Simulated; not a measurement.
SnO: geometry relaxation

System: SnO (tin(ii) oxide), SMILES [O]=[Sn].
Method: PBE/def2-SVP, RKS, core potentials def2-SVP.

The geometry comes from this level: PBE0-D4/def2-TZVP. Figures and captions count atoms from 1; the log counts them from 0 in places.

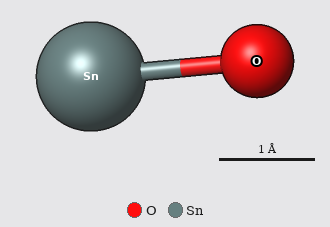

Fig. 1: The starting structure (ball-and-stick view, seen at a tilt). Sticks mark near contacts. Bond lengths as drawn: O–Sn 1.82 Å.

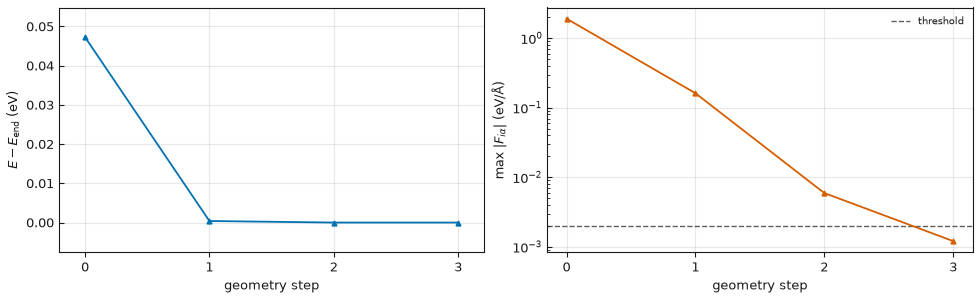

Fig. 2: Progress of the relaxation, step by step (the first geometry is step 0 here and step 1 in the log).

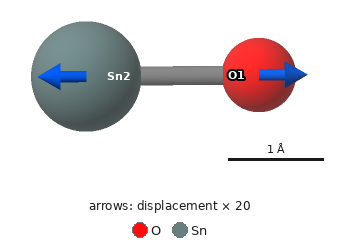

Fig. 3: The starting structure with the displacements as blue arrows, magnified 20 times (ball-and-stick view, seen at a tilt). The two geometries are laid on each other by the best rigid fit. The energy falls by 0.047 eV in 3 geometry steps. Largest force component: 1.9 eV/Å at the start, 0.0012 eV/Å at the end. The largest moves after the best rigid fit, 0.026 Å, are those of O1 and Sn2. Largest moves by element: Sn 0.026 Å, O 0.026 Å. Among the contacts that change: O1–Sn2 1.818 → 1.869 Å. (Atoms are counted from 1 in the order of the input.)

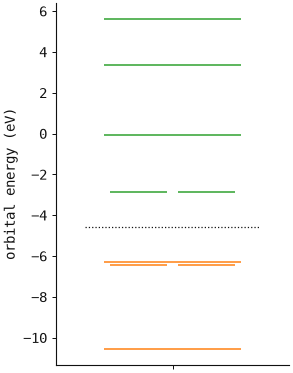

Fig. 4: Orbital energies near the frontier; the dotted line parts filled from empty levels, and levels within 0.02 eV of each other stand side by side. Highest filled −6.31 eV, lowest empty −2.87 eV, 3.44 eV apart.

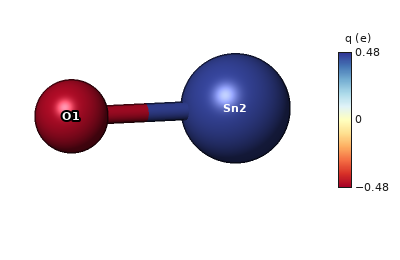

Fig. 5: Mulliken charges, as the colour of each atom (ball-and-stick view, seen at an oblique angle; atoms are numbered from 1 in the order of the input). By element: O −0.46 and Sn +0.46 e.

These pictures come from the run below.

Input
```yaml
crystal:
  periodic: [false, false, false]
  atoms:
    - {symbol: O, position_ang: [-0.000000, 0.000000, -0.007080]}
    - {symbol: Sn, position_ang: [0.000000, -0.000000, 1.810660]}
basis:
  gaussian: {orbitals: def2-SVP}
hamiltonian: {xc: {name: PBE}}
relax: {f_tol: 0.002}
output: {orbitals: {seedname: orbitals}}
```

Launch command:
```bash
dft run in.yaml --threads 1 --pin off --max-ram 3480MiB --events-out events.jsonl --progress --plain --runs-dir runs
```

The program's output
```
The last accepted step is kept in runs//last_step.txt (removed where the run ends without a failure and the disk answers)
Functional definition: PBE
  name "PBE"
  parameter kappa = 0.804
  parameter beta = 0.06672455060314922
  exchange = pbe_x(kappa = kappa, mu = beta*pi^2/3)
  correlation = pbe_c(beta = beta)
434 factors; their error is unknown
mean field evaluation 1: about -7860.8176 eV, gradient 7.7e1 eV
mean field evaluation 2: about -7668.0788 eV, gradient 1.9e2 eV
mean field evaluation 4: about -7871.0623 eV, gradient 3.6e1 eV
mean field evaluation 8: about -7874.3054 eV, gradient 3.0e-1 eV
mean field evaluation 16: about -7874.2991 eV, gradient 4.3e-5 eV
mean field -7874.29905773 eV, -289.3751529801 hartree, gradient 4.3e-5 eV, S^2 0.000000; 0 other end points of the search recorded, 0 dependent functions left out
the calculation of the forces begins
reference -7874.29908325 eV, -289.3751539177 hartree; 15, 15 occupied and 25, 25 virtual orbitals, 434 factors
relax step   1: F+E_penalty+E_count = -7874.29905773 eV  Δ(F+E_penalty+E_count) = +0.000e0 eV  max|allowed force component| = 1.912e0 eV/Å  Δτ_max = 0.0000 Å  (25 SCF iters, accepted)
these checks for a lower state are left out or cut short: starts, cluster_reference, orbital_swaps, neighbouring_geometries, increment
434 factors; their error is unknown
mean field -7874.34593545 eV, -289.3768757046 hartree, gradient 5.3e-5 eV, S^2 0.000000; 0 other end points of the search recorded, 0 dependent functions left out
the calculation of the forces begins
reference -7874.34596086 eV, -289.3768766382 hartree; 15, 15 occupied and 25, 25 virtual orbitals, 434 factors
relax step   2: F+E_penalty+E_count = -7874.34593545 eV  Δ(F+E_penalty+E_count) = -4.688e-2 eV  max|allowed force component| = 1.619e-1 eV/Å  Δτ_max = 0.0234 Å  (22 SCF iters, accepted)
these checks for a lower state are left out or cut short: starts, cluster_reference, orbital_swaps, neighbouring_geometries, increment
434 factors; their error is unknown
mean field -7874.34633038 eV, -289.3768902178 hartree, gradient 4.9e-5 eV, S^2 0.000000; 0 other end points of the search recorded, 0 dependent functions left out
the calculation of the forces begins
reference -7874.34635577 eV, -289.3768911511 hartree; 15, 15 occupied and 25, 25 virtual orbitals, 434 factors
relax step   3: F+E_penalty+E_count = -7874.34633038 eV  Δ(F+E_penalty+E_count) = -3.949e-4 eV  max|allowed force component| = 5.935e-3 eV/Å  Δτ_max = 0.0024 Å  (23 SCF iters, accepted)
these checks for a lower state are left out or cut short: starts, cluster_reference, orbital_swaps, neighbouring_geometries, increment
434 factors; their error is unknown
mean field evaluation 32: about -7874.3463 eV, gradient 1.8e-5 eV
mean field -7874.34633090 eV, -289.3768902369 hartree, gradient 1.8e-5 eV, S^2 0.000000; 0 other end points of the search recorded, 0 dependent functions left out
the calculation of the forces begins
reference -7874.34635629 eV, -289.3768911701 hartree; 15, 15 occupied and 25, 25 virtual orbitals, 434 factors
relax step   4: F+E_penalty+E_count = -7874.34633090 eV  Δ(F+E_penalty+E_count) = -5.175e-7 eV  max|allowed force component| = 1.209e-3 eV/Å  Δτ_max = 0.0001 Å  (16 SCF iters, accepted)
434 factors; their error is unknown
mean field -7874.34633090 eV, -289.3768902369 hartree, gradient 1.8e-5 eV, S^2 0.000000; 1 other end points of the search recorded, 0 dependent functions left out
the calculation of the forces begins
reference -7874.34635629 eV, -289.3768911701 hartree; 15, 15 occupied and 25, 25 virtual orbitals, 434 factors
Total energy: -7874.34635629 eV, -289.3768911701 hartree
Atom 0 at    -0.000000     0.000000    -0.032902 Å, force     0.000000     0.000000     0.001209 eV/Å
Atom 1 at     0.000000    -0.000000     1.836482 Å, force    -0.000000    -0.000000    -0.001209 eV/Å
Dipole moment:     0.000000    -0.000000     0.727778 e Å
```

Trajectory as extended XYZ (Å, eV, eV/Å), 4 frames, from step=1 to step=4
```
2
Properties=species:S:1:pos:R:3:forces:R:3 step=1 energy=-7874.29906
O     0.0000    0.0000   -0.0071    0.0000   0.0000  -1.9116
Sn    0.0000    0.0000    1.8107    0.0000   0.0000   1.9116
2
Properties=species:S:1:pos:R:3:forces:R:3 step=2 energy=-7874.34594
O     0.0000    0.0000   -0.0304    0.0000   0.0000  -0.1619
Sn    0.0000    0.0000    1.8340    0.0000   0.0000   0.1619
2
Properties=species:S:1:pos:R:3:forces:R:3 step=3 energy=-7874.34633
O     0.0000    0.0000   -0.0328    0.0000   0.0000  -0.0059
Sn    0.0000    0.0000    1.8364    0.0000   0.0000   0.0059
2
Properties=species:S:1:pos:R:3:forces:R:3 step=4 energy=-7874.34633
O     0.0000    0.0000   -0.0329    0.0000   0.0000   0.0012
Sn    0.0000    0.0000    1.8365    0.0000   0.0000  -0.0012
```

Summary

- outcome: converged
- total energy: −289.376891 hartree
- basis functions: 40
- largest force: 0.001 eV/Å
- SCF solution under orbital rotations: stable
- HOMO: −6.31 eV
- LUMO: −2.87 eV
- dipole moment: 3.50 D
- hardware: 1 thread of Arm Neoverse V1, 24 GiB of memory available, shared host
- wall time: 2.9 s
- peak memory: 0.087 GiB
